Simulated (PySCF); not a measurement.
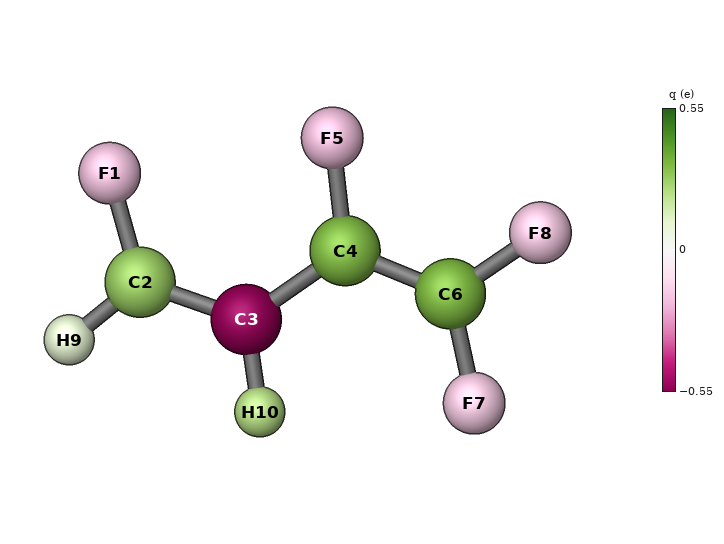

Atoms are coloured by their ESP-fitted charges. The computed structure is the end point of a PBE0-D3(BJ)/def2-SVP optimisation. No frequency run is at hand to confirm it as a minimum. Level of theory: PBE0/6-31G, gas phase (PySCF 2.14.0).

Give the ESP-fitted charges atom by atom.

| atom | value (e) |
| --- | --- |
| F1 | −0.18 |
| C2 | 0.27 |
| C3 | −0.53 |
| C4 | 0.31 |
| F5 | −0.19 |
| C6 | 0.32 |
| F7 | −0.16 |
| F8 | −0.16 |
| H9 | 0.10 |
| H10 | 0.21 |

Time and hardware: the PBE0/6-31G NMR shielding run behind this (10 atoms in its input) took 5.9 s of wall time on one thread of Arm Neoverse V1, with a peak memory of 0.48 GiB. The host was shared, so the time is rough.
